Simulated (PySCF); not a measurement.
C$_{3}$H$_{9}$BrGeSi

```xyz
15

Br    1.4718    0.0993    2.0124
C     1.7811   -0.3132    0.1269
C     0.4899   -0.3112   -0.6532
C    -0.1682    1.0926   -0.6746
Si   -1.6443    0.9114    0.5412
Ge   -0.9921   -1.3509    0.2664
H     2.4930    0.4373   -0.2246
H     2.2537   -1.2956    0.1161
H     0.7550   -0.6297   -1.6671
H     0.5459    1.8809   -0.4310
H    -0.5359    1.3139   -1.6780
H    -1.4695    1.5125    1.8590
H    -2.9326    1.2829   -0.0487
H    -0.4070   -2.3827    1.2171
H    -1.6454   -2.2396   -0.7836
```

Geometry: GFN2-xTB.

Theory: B3LYP/def2-SVPD, SCF density, gas phase (PySCF).

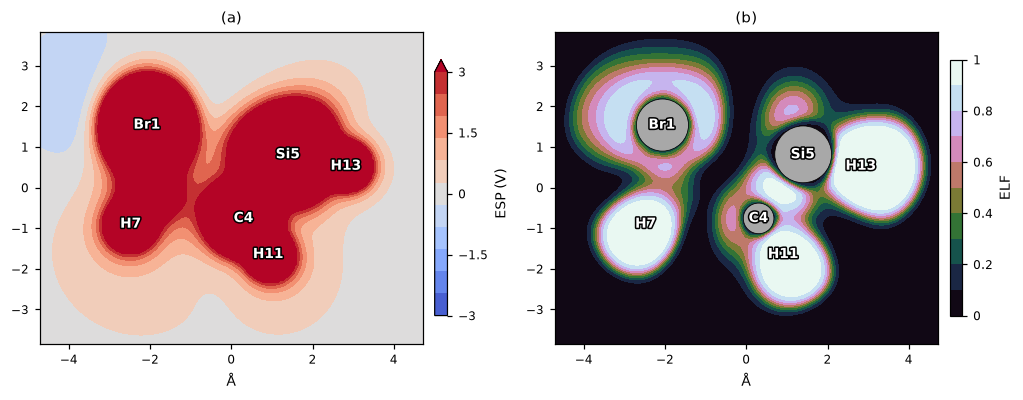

Figure 1. (a) molecular electrostatic potential; (b) electron localisation function on the plane of atoms C4, Si5 and H13. Grey discs cover the atomic cores in the ELF map.

What do the fields say about this system?

Atoms in the plane: Br, C, Si and H. C–Si (1.92 Å): the ELF peaks at about 0.95 between the atoms (a covalent bond). C–H (1.09 Å): the ELF climbs to about 1 towards the hydrogen, as it does in any bond to H; a covalent bond by its length. The ELF also peaks beside Br1, away from the bonds: lone-pair regions. In this plane, outside the dense part of the molecule, the potential is most negative (−0.6 V) near Br1.

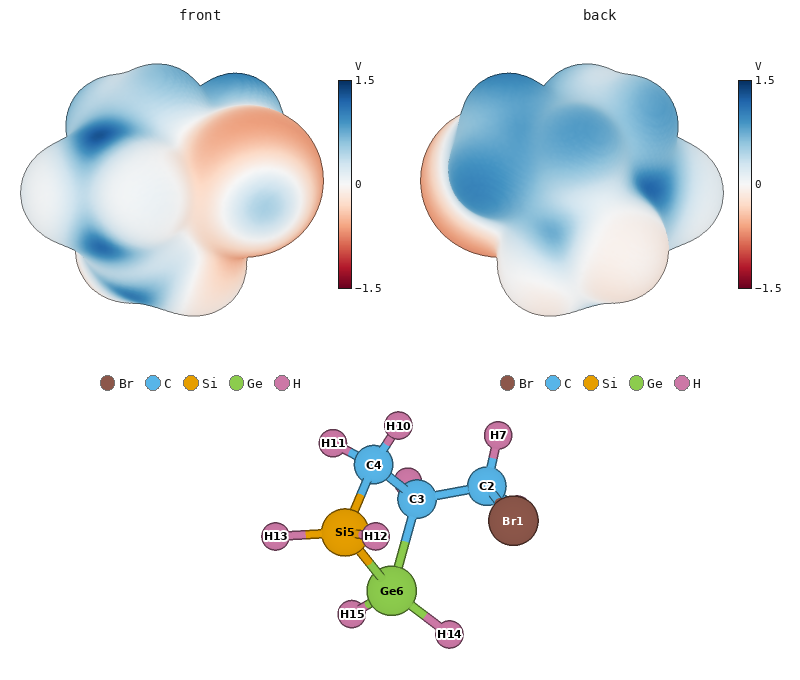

Figure 2. The electrostatic potential painted on the density surface at 0.002 e/bohr³, seen from the front and from behind; the colour scale runs from red (negative) to blue (positive). The bare structure is drawn below in the same view.

Describe the electrostatic potential map.

The most negative region (about −0.6 V) lies over Br1, the most positive (about +1.2 V) over Si5 and Ge6. Br1 shows a σ-hole: about +0.5 V at the tip opposite its bond, against about −0.5 V on its flanks.

How polar is the molecule by this calculation?

Its dipole moment is 1.69 D.

The TDDFT B3LYP/def2-SVPD run behind this (15 atoms in its input) took 2.6 min on one thread of Intel Xeon at 2.5 GHz, with a peak memory of 1.1 GiB. The host was shared, so the time is rough.
